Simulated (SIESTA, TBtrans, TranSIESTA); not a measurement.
# 5 layers of MgO(001) between Pd(100) leads: electron transport, part 2 of 5

How does 5 layers of MgO(001) between Pd(100) leads carry current as the voltage rises? The current runs along the third cell vector; the first and last atoms are layers of the leads.

SIESTA 5.4.2, TranSIESTA 5.4.2 and TBtrans 5.4.2; PBE, numerical atomic orbitals (DZP), PseudoDojo norm-conserving files converted to PSML; Green functions with half-infinite leads (the session's first sound run).

So far. Step 2 (One principal layer of the lead): SIESTA lists orbital radii in bohr. The longest on the lead's atoms, 7.50 bohr, is 3.97 Å, so two such orbitals overlap up to 7.94 Å; the nearest atoms of layers two apart are 10.05 Å apart. The projectors of the pseudopotentials let the Hamiltonian reach a little farther than the overlap.

In doubt: a PseudoDojo file used here is known to give poor structures and forces, which bears on pressures, cells, forces and phonons.

### Step 3. The junction at zero bias

This step: PBE, numerical atomic orbitals (DZP), PseudoDojo norm-conserving files converted to PSML; open system by non-equilibrium Green functions (TranSIESTA 5.4.2).

The scattering region is made self-consistent with the leads attached; the density comes from a contour in the complex plane, and the charge is free to flow in or out.

The input, DEV.fdf:

```
SystemLabel DEV
NumberOfAtoms 23
NumberOfSpecies 3
%block ChemicalSpeciesLabel
  1 46 Pd
  2 8 O
  3 12 Mg
%endblock ChemicalSpeciesLabel
LatticeConstant 1.0 Ang
%block LatticeVectors
  2.786001 0.000000 0.000000
  0.000000 2.786001 0.000000
  0.000000 0.000000 36.660000
%endblock LatticeVectors
AtomicCoordinatesFormat Ang
%block AtomicCoordinatesAndAtomicSpecies
  0.000000 0.000000 0.985000 1
  1.393000 1.393000 2.955000 1
  0.000000 0.000000 4.925000 1
  1.393000 1.393000 6.895000 1
  0.000000 0.000000 8.865000 1
  1.393000 1.393000 10.835000 1
  1.393000 1.393000 12.985000 2
  0.000000 0.000000 12.985000 3
  0.000000 0.000000 15.165000 2
  1.393000 1.393000 15.165000 3
  1.393000 1.393000 17.345000 2
  0.000000 0.000000 17.345000 3
  0.000000 0.000000 19.525000 2
  1.393000 1.393000 19.525000 3
  1.393000 1.393000 21.705000 2
  0.000000 0.000000 21.705000 3
  1.393000 1.393000 23.855000 1
  0.000000 0.000000 25.825000 1
  1.393000 1.393000 27.795000 1
  0.000000 0.000000 29.765000 1
  1.393000 1.393000 31.735000 1
  0.000000 0.000000 33.705000 1
  1.393000 1.393000 35.675000 1
%endblock AtomicCoordinatesAndAtomicSpecies
XC.Functional GGA
XC.Authors PBE
PAO.BasisSize DZP
PAO.EnergyShift 0.01 Ry
PAO.SplitNorm 0.15
Mesh.Cutoff 300 Ry
ElectronicTemperature 300 K
Spin non-polarized
MaxSCFIterations 200
SCF.MustConverge true
SCF.DM.Tolerance 0.002
SCF.H.Tolerance 0.03 eV
TS.SCF.DM.Tolerance 0.0001
TS.SCF.H.Tolerance 2.205e-04 Ry
SCF.Mixer.Method Pulay
SCF.Mixer.Weight 0.05
SCF.Mixer.History 10
WriteMullikenPop 1
%block kgrid.MonkhorstPack
  10 0 0 0.0
  0 10 0 0.0
  0 0 2 0.0
%endblock kgrid.MonkhorstPack
%block TS.Elecs
  Left
  Right
%endblock TS.Elecs
%block TS.Elec.Left
  HS ELEC.TSHS
  DM-init bulk
  chemical-potential Left
  semi-inf-direction -A3
  electrode-position 1
  bulk true
  Eta 0.0001 eV
  Out-of-core false
  tbt.Out-of-core false
%endblock TS.Elec.Left
%block TS.Elec.Right
  HS ELEC.TSHS
  DM-init bulk
  chemical-potential Right
  semi-inf-direction +A3
  electrode-position end -1
  bulk true
  Eta 0.0001 eV
  Out-of-core false
  tbt.Out-of-core false
%endblock TS.Elec.Right
%block TS.ChemPots
  Left
  Right
%endblock TS.ChemPots
%block TS.ChemPot.Left
  mu V/2
  contour.eq
    begin
      C-Left
      T-Left
    end
%endblock TS.ChemPot.Left
%block TS.Contour.C-Left
  part circle
  from -110.0 eV + V/2 to -10 kT + V/2
  points 40
  method g-legendre
%endblock TS.Contour.C-Left
%block TS.Contour.T-Left
  part tail
  from prev to inf
  points 10
  method g-fermi
%endblock TS.Contour.T-Left
%block TS.ChemPot.Right
  mu -V/2
  contour.eq
    begin
      C-Right
      T-Right
    end
%endblock TS.ChemPot.Right
%block TS.Contour.C-Right
  part circle
  from -110.0 eV - V/2 to -10 kT - V/2
  points 40
  method g-legendre
%endblock TS.Contour.C-Right
%block TS.Contour.T-Right
  part tail
  from prev to inf
  points 10
  method g-fermi
%endblock TS.Contour.T-Right
TS.Elecs.Neglect.Principal true
TS.Contours.Eq.Pole 2.5 eV
%block TS.Contours.nEq
  neq
%endblock TS.Contours.nEq
%block TS.Contour.nEq.neq
  part line
  from -|V|/2 - 5 kT to |V|/2 + 5 kT
  delta 0.02 eV
  method mid-rule
%endblock TS.Contour.nEq.neq
Diag.ParallelOverK true
SaveElectrostaticPotential true
DM.UseSaveDM true
SolutionMethod transiesta
TS.Voltage 0 eV
TS.SCF.dQ.Converge false
TS.Contours.nEq.Eta 0.005 eV
```

Launch:

```sh
$ OMP_NUM_THREADS=1 mpirun -n 4 siesta DEV.fdf > main.scf0.out
```

The log of the run:

```text
[set-up: chosen lines alone; mixer, timer, moment and ruler lines and repeats of a warning are left out throughout]
                           *  WELCOME TO SIESTA  *
reinit: Reading from file DEV.fdf
reinit: System Label: DEV
Semicore shell(s) with  8 electrons included in the valence for Pd
Semicore shell(s) with  8 electrons included in the valence for Mg
# WARNING: This information might be incomplete!
siesta: System type = bulk
initatomlists: Number of atoms, orbitals, and projectors:     23   357   339
redata: Spin configuration                          = none
redata: Mesh Cutoff                                 =   300.0000 Ry
redata: Max. number of SCF Iter                     =      200
Total number of electrons:   314.000000
siesta: k-grid: Number of k-points = 116
Electrode: Left has very few k-points in the semi-infinite direction, at least 20 is recommended.
ts: Voltage                                         =    0.0000 Volts
ts: Electronic temperature                          =  300.000000 K
ts: Solution method                                 =    BTD
ts:           >> Electrodes <<
ts: >> Left
ts:   Semi-infinite direction for electrode         = negative wrt. E3
ts:   Chemical shift                                =    0.000000 eV
ts:   Electronic temperature                        =  300.000000 K
ts:   Bulk H, S in electrode region                 =    T
ts: >> Right
ts:   Semi-infinite direction for electrode         = positive wrt. E3
ts:   Chemical shift                                =    0.000000 eV
ts:   Electronic temperature                        =  300.000000 K
ts:   Bulk H, S in electrode region                 =    T
ts:            >> Residual contour <<
ts:    Number of poles                              =   16
ts:          >> Equilibrium contour <<
 Left principal cell is perfect!
 Right principal cell is perfect!
Attempting to read DM, EDM from TSDE file... Failed...
Attempting to read DM from file... Failed...
transiesta: Initialization run using siesta
InitMesh: MESH = 30 x 30 x 384 = 345600
InitMesh: Mesh cutoff (required, used) =   300.000   303.235 Ry
[...]
iscf     Eharris(eV)        E_KS(eV)     FreeEng(eV)     dDmax    Ef(eV) dHmax(eV)
   scf:    1   -58132.515899   -58243.604369   -58243.665742  1.435804 -4.849934 20.870348
   scf:    2   -57543.362130   -58020.779561   -58020.830479  0.303465 -4.603795234.591757
   scf:    3   -58260.508617   -58246.420448   -58246.484563  0.238694 -4.972339 12.565684
   scf:    4   -58245.031449   -58247.119259   -58247.180498  0.040492 -4.984084 10.299409
   scf:    5   -58181.606254   -58227.665160   -58227.730342  0.126916 -5.228726 58.023731
   scf:    6   -58245.596322   -58248.836226   -58248.901679  0.096274 -5.383158 36.958084
   scf:    7   -58250.340617   -58249.786747   -58249.851144  0.031406 -5.392246 32.413996
   scf:    8   -58250.708143   -58250.550463   -58250.613466  0.044702 -5.444219 28.262119
   scf:    9   -58252.450047   -58253.729307   -58253.793660  0.081507 -5.652768  6.553528
   scf:   10   -58253.876182   -58253.917463   -58253.982335  0.037945 -5.725743  1.576662
   scf:   11   -58253.932084   -58253.932749   -58253.997395  0.006363 -5.724226  0.685727
   scf:   12   -58253.905651   -58253.926433   -58253.991060  0.005272 -5.723317  2.492181
   scf:   13   -58253.962059   -58253.945980   -58254.010706  0.009330 -5.711724  1.838069
   scf:   14   -58253.953051   -58253.963482   -58254.028660  0.015688 -5.701056  0.990940
   scf:   15   -58253.968194   -58253.966787   -58254.031975  0.003207 -5.700676  0.300384
   scf:   16   -58253.967341   -58253.967101   -58254.032319  0.001231 -5.699774  0.247907
   scf:   17   -58253.967620   -58253.967418   -58254.032663  0.001021 -5.699789  0.114555
   scf:   18   -58253.967575   -58253.967556   -58254.032811  0.001251 -5.699842  0.071131
   scf:   19   -58253.967366   -58253.967524   -58254.032787  0.000566 -5.700791  0.091846
   scf:   20   -58253.967710   -58253.967648   -58254.032926  0.001285 -5.700891  0.032269
   scf:   21   -58253.967687   -58253.967672   -58254.032954  0.000493 -5.700678  0.053122
   scf:   22   -58253.967707   -58253.967698   -58254.032983  0.000467 -5.700063  0.017736
SCF Convergence by DM+H criterion
max |DM_out - DM_in|         :     0.0004668394
max |H_out - H_in|      (eV) :     0.0177358950
SCF cycle converged after 22 iterations
[...]
*  WELCOME TO TRANSIESTA  *
[...]
transiesta: Initializing bulk DM in electrodes.
[...]
transiesta: Charge distribution, target =    314.00000
Total charge                  [Q]  :    314.01001
Device                        [D]  :    169.40812
Left                          [E1] :    71.40285
Left                 / device [C1] :     0.60341
Right                         [E2] :    71.40285
Right                / device [C2] :     0.59562
Other                         [O]  :      0.59715
Excess charge                [dQ]  :  1.00076E-02
ts-q:         D        E1        C1        E2        C2         dQ
ts-q:   169.571    71.403     0.550    71.403     0.633  0.157E+00
[...]
iscf     Eharris(eV)        E_KS(eV)     FreeEng(eV)     dDmax    Ef(eV) dHmax(eV)
[... further lines left out ...]
ts-q:   169.414    71.403     0.588    71.403     0.595 -0.396E-03
ts-scf:   16   -68397.171286   -68397.159567   -68397.159567  0.002499 -5.700063  0.548185
ts-q:   169.413    71.403     0.592    71.403     0.594  0.647E-03
ts-scf:   17   -68397.345480   -68397.253547   -68397.253547  0.001099 -5.700063  0.030621
ts-q:   169.412    71.403     0.592    71.403     0.594  0.864E-03
ts-scf:   18   -68397.340072   -68397.296786   -68397.296786  0.001158 -5.700063  0.065630
ts-q:   169.411    71.403     0.591    71.403     0.594 -0.154E-02
ts-scf:   19   -68397.185762   -68397.242044   -68397.242044  0.001215 -5.700063  0.038518
ts-q:   169.411    71.403     0.592    71.403     0.594  0.203E-03
ts-scf:   20   -68397.370283   -68397.305648   -68397.305648  0.000440 -5.700063  0.011972
ts-q:   169.411    71.403     0.592    71.403     0.594  0.247E-03
ts-scf:   21   -68397.328252   -68397.316938   -68397.316938  0.000166 -5.700063  0.021585
ts-q:   169.411    71.403     0.592    71.403     0.594  0.212E-03
ts-scf:   22   -68397.333537   -68397.325249   -68397.325249  0.000288 -5.700063  0.006980
ts-q:   169.411    71.403     0.592    71.403     0.594  0.347E-03
ts-scf:   23   -68397.334819   -68397.329994   -68397.329994  0.000131 -5.700063  0.007377
ts-q:   169.411    71.403     0.592    71.403     0.595  0.287E-03
ts-scf:   24   -68397.315228   -68397.322629   -68397.322629  0.000218 -5.700063  0.007786
ts-q:   169.411    71.403     0.592    71.403     0.595  0.278E-03
ts-scf:   25   -68397.316262   -68397.319448   -68397.319448  0.000094 -5.700063  0.009529
ts-q:   169.411    71.403     0.592    71.403     0.595  0.203E-03
ts-scf:   26   -68397.312035   -68397.315765   -68397.315765  0.000056 -5.700063  0.003981
ts-q:   169.411    71.403     0.592    71.403     0.595  0.200E-03
ts-scf:   27   -68397.315891   -68397.315829   -68397.315829  0.000040 -5.700063  0.001305
SCF Convergence by DM+H criterion
max |DM_out - DM_in|         :     0.0000397616
max |H_out - H_in|      (eV) :     0.0013049597
     Q(TS) - Q(dev)          :     0.0001996359
SCF cycle converged after 27 iterations
[...]
siesta: E_KS(eV) =           -58253.8604
[...]
Max    1.996494    constrained
[...]
Max    1.996494    constrained
[...]
transiesta: Charge distribution, target =    314.00000
Total charge                  [Q]  :    314.00020
Device                        [D]  :    169.41087
Left                          [E1] :    71.40285
Left                 / device [C1] :     0.59190
Right                         [E2] :    71.40285
Right                / device [C2] :     0.59458
Other                         [O]  :      0.59715
Excess charge                [dQ]  :  1.99636E-04
[...]
siesta: Final energy (eV):
siesta:  Band Struct. =  -10585.523132
siesta:       Kinetic =   22240.426834
siesta:       Hartree =   19184.131041
siesta:         Edftu =       0.000000
siesta:       Eso     =       0.000000
siesta:    Ext. field =       0.000000
siesta:         Exch. =   -8630.330446
siesta:         Corr. =    -520.592145
siesta:     Bulk bias =       0.000000
siesta:   Exch.-corr. =   -9150.922591
siesta:  Ion-electron =  -62941.000317
siesta:       Ion-ion =  -27586.495323
siesta:       Ekinion =       0.000000
siesta: D3 dispersion =       0.000000
siesta:         Total =  -58253.860355
ts:         E-dN  =       0.000000
ts:     Band Stru =   -5851.090668
ts:       Kinetic =   12370.319116
ts:      Ion-elec =  -63214.348072
ts:         Total =  -68397.315829
siesta:         Fermi =      -5.700063
siesta: Atomic forces (eV/Ang):
siesta:      1   -0.000002   -0.000002    0.002288
siesta:      2    0.000002    0.000002   -0.006797
siesta:      3   -0.000002   -0.000003   -0.000325
siesta:      4    0.000002    0.000002   -0.225794
siesta:      5   -0.000002   -0.000001   -0.037899
siesta:      6    0.000001    0.000002   -1.292389
siesta:      7    0.000007    0.000006    1.996494
siesta:      8   -0.000008   -0.000009   -0.754304
siesta:      9   -0.000009   -0.000007    0.040352
siesta:     10    0.000011    0.000010    0.131265
siesta:     11    0.000007    0.000007   -0.002563
siesta:     12   -0.000007   -0.000007    0.076324
siesta:     13   -0.000009   -0.000007   -0.043514
siesta:     14    0.000009    0.000008   -0.040763
siesta:     15    0.000008    0.000007   -1.975239
siesta:     16   -0.000008   -0.000009    0.676819
siesta:     17    0.000001    0.000003    1.308799
siesta:     18   -0.000002   -0.000002    0.240749
siesta:     19    0.000002    0.000003   -0.027113
siesta:     20   -0.000002   -0.000003    0.042894
siesta:     21    0.000002    0.000002    0.002255
siesta:     22   -0.000002   -0.000002   -0.001461
siesta:     23    0.000002    0.000002   -0.002302
siesta: ----------------------------------------
siesta:    Tot    0.000000    0.000000    0.107777
[...]
WARNING: BASIS_ENTHALPY and BASIS_HARRIS_ENTHALPY files are deprecated. They will be removed in future releases.
[...]
Mulliken Atomic Populations:
Atom #   charge [q] valence [e]  Species
     1    -0.000000   18.000000  Pd
     2     0.000024   17.999976  Pd
     3     0.000021   17.999979  Pd
     4     0.002581   17.997419  Pd
     5     0.024530   17.975470  Pd
     6    -0.000357   18.000357  Pd
     7    -1.018667    7.018667  O
     8     1.016860    8.983140  Mg
     9    -1.088018    7.088018  O
    10     1.065566    8.934434  Mg
    11    -1.083741    7.083741  O
    12     1.078392    8.921608  Mg
    13    -1.087927    7.087927  O
    14     1.065429    8.934571  Mg
    15    -1.018668    7.018668  O
    16     1.016534    8.983466  Mg
    17     0.001734   17.998266  Pd
    18     0.018556   17.981444  Pd
    19     0.005665   17.994335  Pd
    20     0.001825   17.998175  Pd
    21    -0.000516   18.000516  Pd
    22    -0.000023   18.000023  Pd
    23     0.000000   18.000000  Pd
--------------------
 Total    -0.000200
[...]
Job completed
Job completed
```

Run time: 9.3 min. Hardware: 4 MPI ranks of Intel Xeon Platinum 8375C at 2.90GHz (Ice Lake), shared host; peak memory 1.1 GiB.

This step gave:

```yaml
orbitals: 357
excess_charge_of_the_open_region: 2.00e-4 e
```

The potential energy less E_F, planar mean oscillates, so the rows of the table below give means over windows of 2 Å about each position, cut where the curve ends. Its first 14 maxima inside the range that stand out by 2 % of the span (Å: eV): 1.9: -0.841, 3.9: -0.749, 5.8: -0.955, 7.9: -0.784, 9.9: -0.847, 11.8: -1.17, 14.0: -1.62, 16.2: -1.62, 18.4: -1.61, 20.6: -1.60, 22.7: -1.16, 24.8: -0.667, 26.8: -0.711, 28.7: -0.795. Its first 14 minima: 1.0: -26.6, 3.0: -26.7, 4.9: -26.4, 6.9: -26.7, 8.8: -26.0, 10.9: -26.6, 13.0: -22.0, 15.2: -22.1, 17.4: -22.0, 19.6: -21.9, 21.7: -21.9, 23.9: -26.8, 25.8: -26.4, 27.8: -26.7.

Electrostatic, planar mean. Potential energy less E_F, planar mean against z; means over each step:

```
z (Å)  potential energy less E_F, planar mean (eV)
 1.00                                        -11.7
 3.00                                        -11.7
 5.00                                        -11.7
 7.00                                        -11.7
 9.00                                        -11.7
11.00                                        -11.9
13.00                                        -9.79
15.00                                        -9.95
17.00                                        -9.80
19.00                                        -9.55
21.00                                        -8.96
23.00                                        -10.1
25.00                                        -12.0
27.00                                        -12.0
29.00                                        -12.0
31.00                                        -12.0
33.00                                        -12.1
35.00                                        -12.0
```

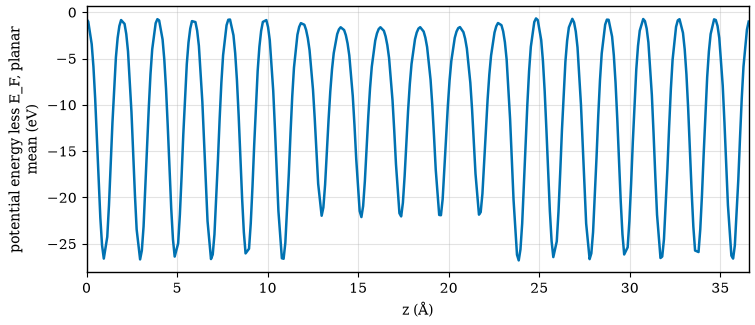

Potential energy less E_F, planar mean, plotted against z.

The open region is not held to a fixed charge; it ends 2.0e-4 electron over neutrality, which is small. The largest force on an atom between the electrode layers and over 3 Å from them is 2.0 eV/Å, so this geometry lies well off its minimum at this level.

(Continued in part 3 of 5.)

[Logs are printed without paths, hosts, clocks, repeated set-up lines and the standing remarks that a program may print on its own settings, such as how far it seeks lower states.]

[Hosts, paths, dates, database ids (printed as entryN), source tags and the programs' standing remarks are cut or masked in the printed files.]

[The hand estimate by Mott's formula is printed only where it lies within 25 % of the full integral.]
